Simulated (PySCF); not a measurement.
Run report: C3H8SSi, NMR shielding calculation

C3H8SSi, computed with GIAO WP04/pcSseg-1 NMR shielding, non-relativistic, gas phase (PySCF 2.14.0).

The geometry comes from this level: PBE0-D3(BJ)/def2-SVP. Figures and captions count atoms from 1; the log counts them from 0 in places.

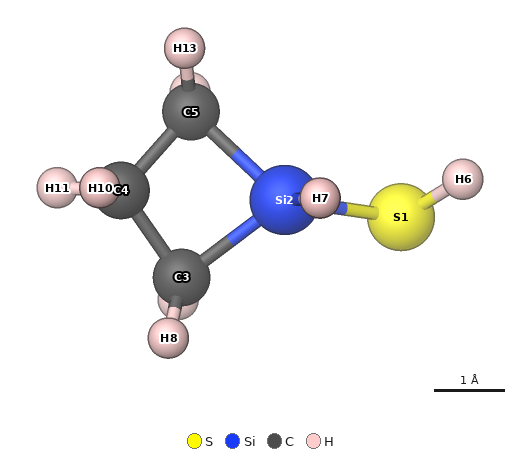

*The structure (ball-and-stick view, seen at a tilt; atoms are numbered from 1 in the order of the input).*

Bond lengths as drawn: C–C 1.55 Å, C–H 1.10 Å, C–Si 1.89 Å, H–S 1.35 Å, H–Si 1.50 Å and S–Si 2.15 Å.

## Input file
```
{"job": {"kind": "nmr", "xc": "WP04", "basis": "pcSseg-1", "pop": false}, "charge": 0, "multiplicity": 1}
S      2.664363    -0.984435    -0.450237
Si     0.904237    -0.091141     0.406720
C     -0.734072    -0.984702     0.126667
C     -1.348484     0.419877    -0.127091
C     -0.084002     1.239080    -0.507258
H      3.524439    -0.370151     0.390316
H      1.206537     0.254943     1.830184
H     -1.196628    -1.596039     0.913978
H     -0.700702    -1.580511    -0.800428
H     -1.786089     0.812610     0.804945
H     -2.146709     0.436532    -0.887316
H      0.113040     1.194526    -1.590677
H     -0.063629     2.291784    -0.192348
```

The first line tells a small driver script what to run in PySCF; the rest is the geometry in Å.

Machine: 1 CPU thread, shared host.

Launched with:
```bash
OMP_NUM_THREADS=1 python <driver script> task.json out
```

## Log
```
coarse grid: 11472 points
cycle   1  E = -816.9020987905  dE =  3.079e-01  |g| = 6.957e-01  |ddm| = 3.283e+00
cycle   2  E = -816.7884643826  dE =  1.136e-01  |g| = 9.299e-01  |ddm| = 1.585e+00
cycle   3  E = -817.0234053823  dE = -2.349e-01  |g| = 1.025e-01  |ddm| = 1.031e+00
cycle   4  E = -817.0258705484  dE = -2.465e-03  |g| = 3.211e-02  |ddm| = 1.529e-01
cycle   5  E = -817.0261125802  dE = -2.420e-04  |g| = 8.394e-03  |ddm| = 4.801e-02
cycle   6  E = -817.0261324429  dE = -1.986e-05  |g| = 2.018e-03  |ddm| = 1.427e-02
cycle   7  E = -817.0261336576  dE = -1.215e-06  |g| = 3.560e-04  |ddm| = 2.861e-03
final grid: 100272 points
cycle   8  E = -817.0697495499  dE = -3.088e-05  |g| = 6.830e-03  |ddm| = 2.448e-02
cycle   9  E = -817.0697340909  dE =  1.546e-05  |g| = 1.012e-02  |ddm| = 1.553e-02
cycle  10  E = -817.0697617520  dE = -2.766e-05  |g| = 4.808e-04  |ddm| = 9.984e-03
cycle  11  E = -817.0697618075  dE = -5.547e-08  |g| = 1.139e-04  |ddm| = 7.967e-04
cycle  12  E = -817.0697618104  dE = -2.873e-09  |g| = 3.749e-05  |ddm| = 1.767e-04
cycle  13  E = -817.0697618107  dE = -3.135e-10  |g| = 1.105e-05  |ddm| = 4.905e-05
```

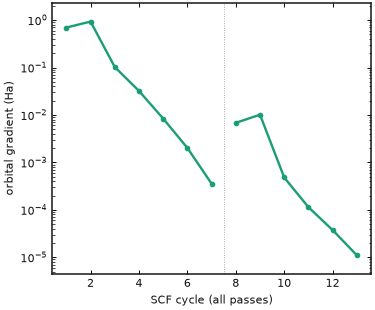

*Convergence of the self-consistent field: orbital gradient against the SCF cycle. The dotted line marks the change from a coarse to the final integration grid.*

The first 7 cycles use a coarse grid, the final grid takes over at cycle 8, and the field converges after 13 cycles in all.

```
converged SCF energy = -817.0697618107

GIAO shielding tensors (ppm)
atom      isotropic    diamagn.    paramagn.     s11        s22        s33       span
  0 S      652.006    1060.556    -408.549    531.986    613.095    810.938    278.952
  1 Si     328.279     881.718    -553.439    273.349    339.175    372.312     98.963
  2 C      150.828     255.203    -104.375    121.699    156.090    174.694     52.995
  3 C      149.211     251.661    -102.450    135.236    150.538    161.857     26.621
  4 C      147.349     256.091    -108.741    120.635    152.848    168.565     47.929
  5 H       31.035      29.062       1.973     23.654     27.753     41.698     18.043
  6 H       26.922      30.352      -3.429     23.284     26.290     31.192      7.908
  7 H       30.270      30.861      -0.590     26.416     27.620     36.774     10.358
  8 H       30.202      31.942      -1.740     27.545     28.807     34.254      6.710
  9 H       29.890      31.386      -1.496     26.383     28.024     35.262      8.880
 10 H       29.417      29.979      -0.562     25.091     26.915     36.245     11.153
 11 H       30.216      31.916      -1.700     27.753     28.617     34.277      6.523
 12 H       30.305      30.972      -0.668     26.565     27.799     36.550      9.985
```

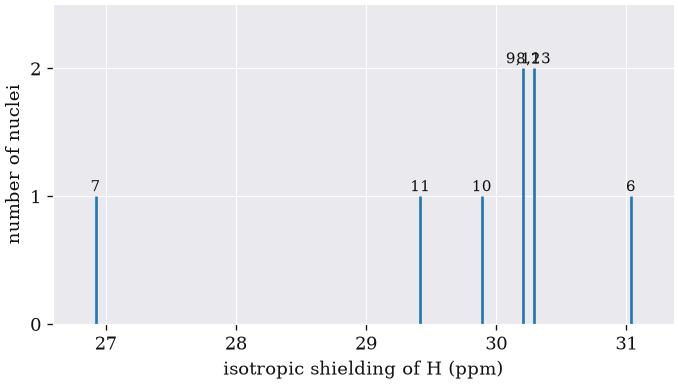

*Isotropic shieldings of the hydrogen nuclei in this fixed geometry, labelled by atom number; shielding grows to the right, so chemical shift grows to the left.*

The least shielded is H7 (26.9 ppm), the most shielded H6 (31.0 ppm).

## Results in brief

- outcome: converged
- total energy: −817.069762 hartree
- HOMO: −8.32 eV
- LUMO: −1.44 eV
- dipole moment: 1.30 D
- isotropic shielding, S: 652.0 ppm
- isotropic shielding, Si: 328.3 ppm
- isotropic shielding, C: 147.3 to 150.8 ppm
- isotropic shielding, H: 26.9 to 31.0 ppm
- wall time: 11 s
- peak memory: 0.76 GiB

Hardware: one thread of Arm Neoverse V2. The machine was shared with other jobs.
